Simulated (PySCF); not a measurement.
# CH₆Cl₂GeSi: core binding energies at several levels of theory, part 2 of 4

PySCF 2.14.0. Atoms count from 0.

### Step 5. Core-electron binding energies: PBE0, X2C

Job settings and geometry (Å):

```
{"job": {"kind": "xps", "xc": "PBE0"}, "charge": 0, "multiplicity": 1}
Cl    -1.139575    -2.130722     0.658611
C     -1.607503    -0.619866    -0.187024
Si    -0.390930     0.707291     0.384512
Cl    -0.805067     2.443159    -0.688964
Ge     1.836714     0.041618    -0.107928
H     -2.649008    -0.383637     0.073987
H     -1.547140    -0.795574    -1.270419
H     -0.625058     0.990169     1.828575
H      2.329417    -1.054274     0.849264
H      2.765583     1.263730    -0.003160
H      1.869871    -0.486702    -1.553698
```

Method: delta-SCF UKS PBE0, pcX-2 on the ionised atom, pcseg-1 elsewhere, spin-free X2C.

The program printed:

```text
ground state, core basis on atom 0 (Cl), 167 functions
  cycle   1  E = -3348.11653019  |g| = 2.94e-01
  cycle   2  E = -3348.11324564  |g| = 3.17e-01
  cycle   3  E = -3348.14187373  |g| = 4.36e-02
  cycle   4  E = -3348.14228583  |g| = 2.11e-02
  cycle   5  E = -3348.14239745  |g| = 4.12e-03
  cycle   6  E = -3348.14240468  |g| = 1.20e-03
  cycle   7  E = -3348.14240146  |g| = 1.98e-04
  E(ground) = -3348.14613053 Eh
hole in Cl 1s of atom 0
  cycle   1  E = -3243.04268259  |g| = 5.51e+00
  cycle   2  E = -3242.53058848  |g| = 2.32e+00
  cycle   3  E = -3242.38137174  |g| = 1.75e+00
  cycle   4  E = -3244.27384410  |g| = 1.66e-01
  cycle   5  E = -3244.28152482  |g| = 1.29e-01
  cycle   6  E = -3244.29193683  |g| = 2.29e-02
  cycle   7  E = -3244.29222676  |g| = 7.46e-03
  cycle   8  E = -3244.29225638  |g| = 1.84e-03
  cycle   9  E = -3244.29225954  |g| = 5.71e-04
  cycle  10  E = -3244.29226005  |g| = 1.80e-04
  E(ion) = -3244.29601004 Eh   <S^2> = 0.7513   hole on atom = 1.000   binding energy = 2825.906 eV
hole in Cl 2p of atom 0
  cycle   1  E = -3340.09302075  |g| = 1.65e+00
  cycle   2  E = -3339.69909024  |g| = 1.42e+00
  cycle   3  E = -3340.40250329  |g| = 4.71e-01
  cycle   4  E = -3340.55012487  |g| = 1.12e-01
  cycle   5  E = -3340.55505309  |g| = 6.75e-02
  cycle   6  E = -3340.55724575  |g| = 1.17e-02
  cycle   7  E = -3340.55732874  |g| = 2.96e-03
  cycle   8  E = -3340.55733701  |g| = 9.07e-04
  cycle   9  E = -3340.55733750  |g| = 4.30e-04
  E(ion) = -3340.56107726 Eh   <S^2> = 0.7535   hole on atom = 1.001   binding energy = 206.400 eV
  2p3/2 = 205.689 eV   2p1/2 = 207.342 eV
ground state, core basis on atom 1 (C), 156 functions
  cycle   1  E = -3347.95787087  |g| = 5.90e-02
  cycle   2  E = -3347.95781262  |g| = 2.29e-02
  cycle   3  E = -3347.95781324  |g| = 2.32e-02
  cycle   4  E = -3347.95795818  |g| = 1.21e-03
  cycle   5  E = -3347.95795709  |g| = 1.41e-04
  E(ground) = -3347.96171440 Eh
hole in C 1s of atom 1
  cycle   1  E = -3336.66638014  |g| = 1.52e+00
  cycle   2  E = -3335.37427851  |g| = 2.05e+00
  cycle   3  E = -3337.14254329  |g| = 4.17e-01
  cycle   4  E = -3337.23269152  |g| = 1.26e-01
  cycle   5  E = -3337.24129968  |g| = 5.15e-02
  cycle   6  E = -3337.24291289  |g| = 1.19e-02
  cycle   7  E = -3337.24303972  |g| = 4.50e-03
  cycle   8  E = -3337.24307707  |g| = 2.04e-03
  cycle   9  E = -3337.24308476  |g| = 1.05e-03
  cycle  10  E = -3337.24308484  |g| = 1.80e-04
  E(ion) = -3337.24678023 Eh   <S^2> = 0.7683   hole on atom = 1.000   binding energy = 291.568 eV
ground state, core basis on atom 2 (Si), 167 functions
  cycle   1  E = -3348.02384665  |g| = 2.09e-01
  cycle   2  E = -3348.02385061  |g| = 3.58e-02
  cycle   3  E = -3348.02383340  |g| = 3.25e-02
  cycle   4  E = -3348.02407938  |g| = 4.32e-03
  cycle   5  E = -3348.02408606  |g| = 9.37e-04
  cycle   6  E = -3348.02408703  |g| = 8.71e-05
  E(ground) = -3348.02771477 Eh
hole in Si 1s of atom 2
  cycle   1  E = -3279.11500354  |g| = 4.39e+00
  cycle   2  E = -3279.20306630  |g| = 2.08e+00
  cycle   3  E = -3279.77193072  |g| = 8.26e-01
  cycle   4  E = -3280.16201801  |g| = 2.83e-01
  cycle   5  E = -3280.20880914  |g| = 7.30e-02
  cycle   6  E = -3280.21145505  |g| = 2.57e-02
  cycle   7  E = -3280.21178406  |g| = 5.77e-03
  cycle   8  E = -3280.21180631  |g| = 1.40e-03
  cycle   9  E = -3280.21180755  |g| = 3.35e-04
  E(ion) = -3280.21540624 Eh   <S^2> = 0.7520   hole on atom = 1.000   binding energy = 1845.267 eV
hole in Si 2p of atom 2
  cycle   1  E = -3343.72707361  |g| = 1.23e+00
  cycle   2  E = -3343.53168488  |g| = 1.15e+00
  cycle   3  E = -3344.01652835  |g| = 2.92e-01
  cycle   4  E = -3344.06872722  |g| = 7.68e-02
  cycle   5  E = -3344.07167257  |g| = 3.35e-02
  cycle   6  E = -3344.07231170  |g| = 5.31e-03
  cycle   7  E = -3344.07232995  |g| = 1.34e-03
  cycle   8  E = -3344.07233097  |g| = 5.74e-04
  cycle   9  E = -3344.07233270  |g| = 1.89e-04
  E(ion) = -3344.07588383 Eh   <S^2> = 0.7532   hole on atom = 1.002   binding energy = 107.535 eV
  2p3/2 = 107.267 eV   2p1/2 = 107.887 eV
ground state, core basis on atom 3 (Cl), 167 functions
  cycle   1  E = -3348.14095376  |g| = 3.24e-01
  cycle   2  E = -3348.14107270  |g| = 3.16e-02
  cycle   3  E = -3348.14109151  |g| = 2.05e-02
  cycle   4  E = -3348.14117515  |g| = 4.04e-03
  cycle   5  E = -3348.14118159  |g| = 6.41e-04
  cycle   6  E = -3348.14118167  |g| = 1.20e-04
  E(ground) = -3348.14485326 Eh
hole in Cl 1s of atom 3
  cycle   1  E = -3243.05092391  |g| = 5.51e+00
  cycle   2  E = -3243.68601267  |g| = 2.00e+00
  cycle   3  E = -3244.16936101  |g| = 5.55e-01
  cycle   4  E = -3244.29124963  |g| = 1.67e-01
  cycle   5  E = -3244.30757180  |g| = 4.73e-02
  cycle   6  E = -3244.30879349  |g| = 9.70e-03
  cycle   7  E = -3244.30883473  |g| = 5.00e-03
  cycle   8  E = -3244.30884801  |g| = 7.83e-04
  cycle   9  E = -3244.30884787  |g| = 1.38e-04
  E(ion) = -3244.31259711 Eh   <S^2> = 0.7512   hole on atom = 1.000   binding energy = 2825.420 eV
hole in Cl 2p of atom 3
  cycle   1  E = -3340.10211057  |g| = 1.66e+00
  cycle   2  E = -3340.22421384  |g| = 1.12e+00
  cycle   3  E = -3340.55410029  |g| = 1.65e-01
  cycle   4  E = -3340.56858492  |g| = 8.48e-02
  cycle   5  E = -3340.57329134  |g| = 1.82e-02
  cycle   6  E = -3340.57343892  |g| = 5.22e-03
  cycle   7  E = -3340.57345407  |g| = 1.26e-03
  cycle   8  E = -3340.57345504  |g| = 4.69e-04
  E(ion) = -3340.57713372 Eh   <S^2> = 0.7524   hole on atom = 1.001   binding energy = 205.928 eV
  2p3/2 = 205.289 eV   2p1/2 = 206.935 eV
```

Wall time 82 s (1 thread of Arm Neoverse V1, shared host); peak memory 0.77 GiB.

The holes in one table. −ε is the ground-state orbital energy:

```csv
hole,stands for,environment,ΔSCF (eV; 2p as the shell's mean),−ε (eV),⟨S²⟩
Cl1s on Cl0,Cl0,chlorine bonded to C,2825.91,2777.4,0.751
Cl2p on Cl0,Cl0,chlorine bonded to C,206.24,197.8,0.753
C1s on C1,C1,sp3 CH2 bonded to Cl and Si,291.57,280.3,0.768
Si1s on Si2,Si2,"silicon bonded to C, Cl, Ge, H",1845.27,1808.1,0.752
Si2p on Si2,Si2,"silicon bonded to C, Cl, Ge, H",107.47,100.9,0.753
Cl1s on Cl3,Cl3,chlorine bonded to Si,2825.42,2777.2,0.751
Cl2p on Cl3,Cl3,chlorine bonded to Si,205.84,197.6,0.752
```

With the spin-orbit splitting: Cl0 2p3/2 205.69, 2p1/2 207.34 eV; Si2 2p3/2 107.27, 2p1/2 107.89 eV; Cl3 2p3/2 205.29, 2p1/2 206.93 eV. The table gives each 2p level as the mean over the whole 2p shell (two parts 2p3/2, one part 2p1/2), which differs a little from the single hole in the log.

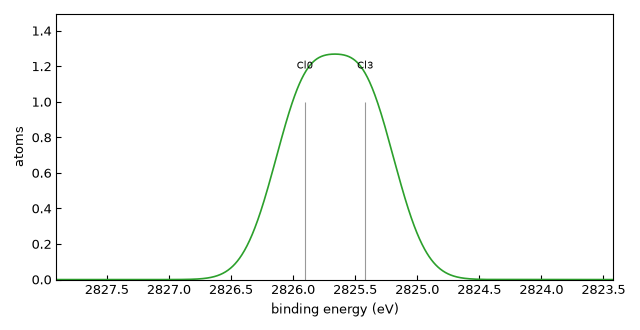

The Cl1s photoelectron lines, weighted by the number of atoms. Lines are broadened to a width of 0.60 eV (Gaussian).

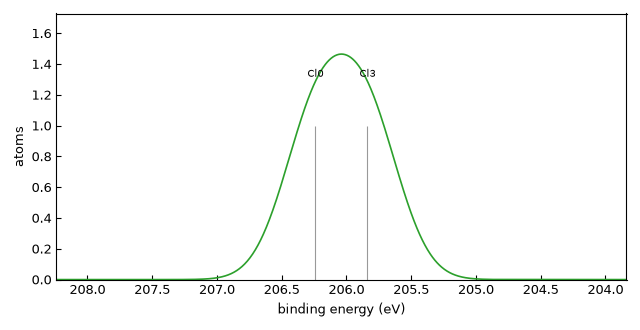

The Cl2p photoelectron lines, weighted by the number of atoms. Lines are broadened to a width of 0.60 eV (Gaussian).

### Step 6. X-ray photoelectron lines: PBE, X2C

Settings changed since step 5:

```diff
@@ -1,2 +1,2 @@
-{"job": {"kind": "xps", "xc": "PBE0"}, "charge": 0, "multiplicity": 1}
+{"job": {"kind": "xps", "xc": "PBE"}, "charge": 0, "multiplicity": 1}
 Cl    -1.139575    -2.130722     0.658611
```

With the program's defaults for keys left out, this is: delta-SCF UKS PBE, pcX-2 on the ionised atom, pcseg-1 elsewhere, spin-free X2C.

The program printed:

```text
ground state, core basis on atom 0 (Cl), 167 functions
  cycle   1  E = -3347.96423621  |g| = 3.32e-01
  cycle   2  E = -3347.94131060  |g| = 4.30e-01
  cycle   3  E = -3347.99448739  |g| = 6.11e-02
  cycle   4  E = -3347.99558895  |g| = 2.64e-02
  cycle   5  E = -3347.99576923  |g| = 4.79e-03
  cycle   6  E = -3347.99577540  |g| = 2.25e-03
  cycle   7  E = -3347.99577551  |g| = 7.53e-04
  cycle   8  E = -3347.99577146  |g| = 1.06e-04
  E(ground) = -3348.00088074 Eh
hole in Cl 1s of atom 0
  cycle   1  E = -3242.94109363  |g| = 5.56e+00
  cycle   2  E = -3241.79934370  |g| = 2.71e+00
  cycle   3  E = -3233.55383242  |g| = 3.19e+00
  cycle   4  E = -3244.04291874  |g| = 4.90e-01
  cycle   5  E = -3243.91167735  |g| = 7.08e-01
  cycle   6  E = -3244.19802504  |g| = 4.86e-02
  cycle   7  E = -3244.19971219  |g| = 2.61e-02
  cycle   8  E = -3244.20016894  |g| = 8.02e-03
  cycle   9  E = -3244.20020914  |g| = 2.95e-03
  cycle  10  E = -3244.20021482  |g| = 5.82e-04
  cycle  11  E = -3244.20021376  |g| = 1.15e-04
  E(ion) = -3244.20533847 Eh   <S^2> = 0.7510   hole on atom = 1.000   binding energy = 2824.421 eV
hole in Cl 2p of atom 0
  cycle   1  E = -3339.95824919  |g| = 1.67e+00
  cycle   2  E = -3338.40412364  |g| = 1.86e+00
  cycle   3  E = -3339.83158648  |g| = 9.18e-01
  cycle   4  E = -3340.40015505  |g| = 2.00e-01
  cycle   5  E = -3340.41009654  |g| = 1.77e-01
  cycle   6  E = -3340.42542767  |g| = 3.41e-02
  cycle   7  E = -3340.42612876  |g| = 1.17e-02
  cycle   8  E = -3340.42622703  |g| = 3.05e-03
  cycle   9  E = -3340.42623185  |g| = 6.97e-04
  cycle  10  E = -3340.42623395  |g| = 2.11e-04
  E(ion) = -3340.43134777 Eh   <S^2> = 0.7520   hole on atom = 1.001   binding energy = 205.977 eV
  2p3/2 = 205.218 eV   2p1/2 = 206.891 eV
ground state, core basis on atom 1 (C), 156 functions
  cycle   1  E = -3347.80894545  |g| = 7.25e-02
  cycle   2  E = -3347.80874330  |g| = 3.21e-02
  cycle   3  E = -3347.80846014  |g| = 4.58e-02
  cycle   4  E = -3347.80901535  |g| = 1.60e-03
  cycle   5  E = -3347.80901779  |g| = 2.86e-04
  E(ground) = -3347.81413105 Eh
hole in C 1s of atom 1
  cycle   1  E = -3336.53315154  |g| = 1.53e+00
  cycle   2  E = -3333.36590237  |g| = 2.66e+00
  cycle   3  E = -3336.80091443  |g| = 6.52e-01
  cycle   4  E = -3337.01264862  |g| = 3.93e-01
  cycle   5  E = -3337.09559814  |g| = 1.60e-01
  cycle   6  E = -3337.11022671  |g| = 3.82e-02
  cycle   7  E = -3337.11113138  |g| = 1.16e-02
  cycle   8  E = -3337.11120256  |g| = 4.38e-03
  cycle   9  E = -3337.11121349  |g| = 4.93e-04
  E(ion) = -3337.11624114 Eh   <S^2> = 0.7641   hole on atom = 1.000   binding energy = 291.104 eV
ground state, core basis on atom 2 (Si), 167 functions
  cycle   1  E = -3347.87589124  |g| = 2.68e-01
  cycle   2  E = -3347.87566199  |g| = 5.55e-02
  cycle   3  E = -3347.87522464  |g| = 6.27e-02
  cycle   4  E = -3347.87619307  |g| = 9.39e-03
  cycle   5  E = -3347.87621825  |g| = 2.56e-03
  cycle   6  E = -3347.87622029  |g| = 3.61e-04
  E(ground) = -3347.88114297 Eh
hole in Si 1s of atom 2
  cycle   1  E = -3279.00362088  |g| = 4.42e+00
  cycle   2  E = -3277.14291313  |g| = 2.97e+00
  cycle   3  E = -3278.09890597  |g| = 1.59e+00
  cycle   4  E = -3279.96827894  |g| = 4.75e-01
  cycle   5  E = -3280.06631364  |g| = 2.76e-01
  cycle   6  E = -3280.10372819  |g| = 1.05e-01
  cycle   7  E = -3280.10921614  |g| = 2.59e-02
  cycle   8  E = -3280.10956882  |g| = 5.44e-03
  cycle   9  E = -3280.10958481  |g| = 1.98e-03
  cycle  10  E = -3280.10958728  |g| = 6.91e-04
  cycle  11  E = -3280.10958743  |g| = 9.39e-05
  E(ion) = -3280.11448553 Eh   <S^2> = 0.7515   hole on atom = 1.000   binding energy = 1844.025 eV
hole in Si 2p of atom 2
  cycle   1  E = -3343.59112099  |g| = 1.24e+00
  cycle   2  E = -3342.69186723  |g| = 1.68e+00
  cycle   3  E = -3343.78928371  |g| = 4.67e-01
  cycle   4  E = -3343.91944703  |g| = 1.83e-01
  cycle   5  E = -3343.93287481  |g| = 1.04e-01
  cycle   6  E = -3343.93934012  |g| = 1.56e-02
  cycle   7  E = -3343.93948241  |g| = 4.29e-03
  cycle   8  E = -3343.93949181  |g| = 2.01e-03
  cycle   9  E = -3343.93949429  |g| = 5.46e-04
  cycle  10  E = -3343.93949509  |g| = 5.97e-05
  E(ion) = -3343.94433017 Eh   <S^2> = 0.7519   hole on atom = 1.002   binding energy = 107.126 eV
  2p3/2 = 106.844 eV   2p1/2 = 107.473 eV
ground state, core basis on atom 3 (Cl), 167 functions
  cycle   1  E = -3347.99400721  |g| = 4.13e-01
  cycle   2  E = -3347.99398743  |g| = 5.29e-02
  cycle   3  E = -3347.99369909  |g| = 5.15e-02
  cycle   4  E = -3347.99438413  |g| = 1.07e-02
  cycle   5  E = -3347.99441393  |g| = 2.88e-03
  cycle   6  E = -3347.99441569  |g| = 5.94e-04
  cycle   7  E = -3347.99441570  |g| = 1.30e-04
  E(ground) = -3347.99944498 Eh
hole in Cl 1s of atom 3
  cycle   1  E = -3242.94923590  |g| = 5.56e+00
  cycle   2  E = -3242.17930420  |g| = 2.69e+00
  cycle   3  E = -3239.43201621  |g| = 2.19e+00
  cycle   4  E = -3243.99028946  |g| = 6.06e-01
  cycle   5  E = -3243.96909830  |g| = 6.63e-01
  cycle   6  E = -3244.21365607  |g| = 7.90e-02
  cycle   7  E = -3244.21597757  |g| = 4.89e-02
  cycle   8  E = -3244.21741164  |g| = 4.71e-03
  cycle   9  E = -3244.21742364  |g| = 1.80e-03
  cycle  10  E = -3244.21742701  |g| = 5.24e-04
  cycle  11  E = -3244.21742677  |g| = 1.16e-04
  E(ion) = -3244.22254977 Eh   <S^2> = 0.7509   hole on atom = 1.000   binding energy = 2823.913 eV
hole in Cl 2p of atom 3
  cycle   1  E = -3339.96799953  |g| = 1.67e+00
  cycle   2  E = -3338.93359965  |g| = 1.81e+00
  cycle   3  E = -3340.15188383  |g| = 6.10e-01
  cycle   4  E = -3340.42081924  |g| = 1.92e-01
  cycle   5  E = -3340.43588664  |g| = 1.21e-01
  cycle   6  E = -3340.44290850  |g| = 3.81e-02
  cycle   7  E = -3340.44364948  |g| = 8.04e-03
  cycle   8  E = -3340.44367984  |g| = 3.12e-03
  cycle   9  E = -3340.44368427  |g| = 4.41e-04
  E(ion) = -3340.44871675 Eh   <S^2> = 0.7514   hole on atom = 1.001   binding energy = 205.466 eV
  2p3/2 = 204.801 eV   2p1/2 = 206.461 eV
```

Run time: 30 s. Hardware: 1 thread of Arm Neoverse V1, shared host; peak memory 0.62 GiB.

The holes in one table. −ε is the ground-state orbital energy:

```csv
hole,stands for,environment,ΔSCF (eV; 2p as the shell's mean),−ε (eV),⟨S²⟩
Cl1s on Cl0,Cl0,chlorine bonded to C,2824.42,2748.8,0.751
Cl2p on Cl0,Cl0,chlorine bonded to C,205.78,190.5,0.752
C1s on C1,C1,sp3 CH2 bonded to Cl and Si,291.10,271.0,0.764
Si1s on Si2,Si2,"silicon bonded to C, Cl, Ge, H",1844.02,1784.8,0.752
Si2p on Si2,Si2,"silicon bonded to C, Cl, Ge, H",107.05,95.3,0.752
Cl1s on Cl3,Cl3,chlorine bonded to Si,2823.91,2748.5,0.751
Cl2p on Cl3,Cl3,chlorine bonded to Si,205.35,190.3,0.751
```

With the spin-orbit splitting: Cl0 2p3/2 205.22, 2p1/2 206.89 eV; Si2 2p3/2 106.84, 2p1/2 107.47 eV; Cl3 2p3/2 204.80, 2p1/2 206.46 eV. The table gives each 2p level as the mean over the whole 2p shell (two parts 2p3/2, one part 2p1/2), which differs a little from the single hole in the log.

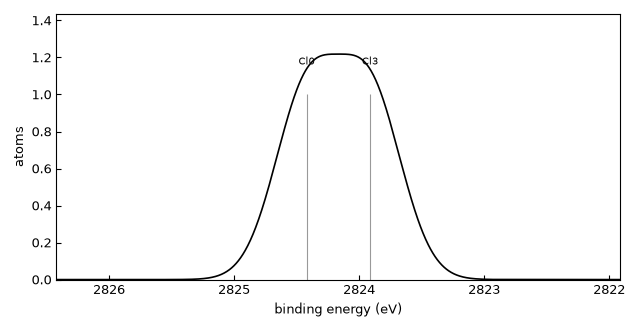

The Cl1s photoelectron lines, weighted by the number of atoms. Lines are broadened to a width of 0.60 eV (Gaussian).

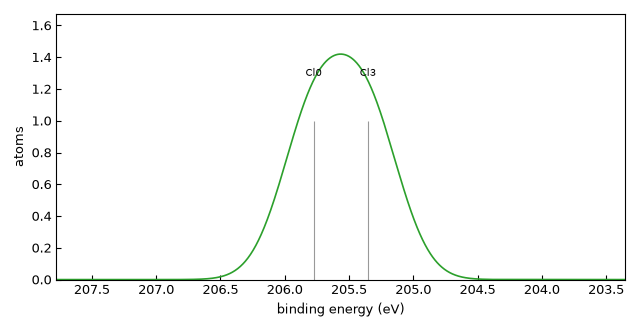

The Cl2p photoelectron lines, weighted by the number of atoms. Lines are broadened to a width of 0.60 eV (Gaussian).

(Continued in part 3 of 4.)
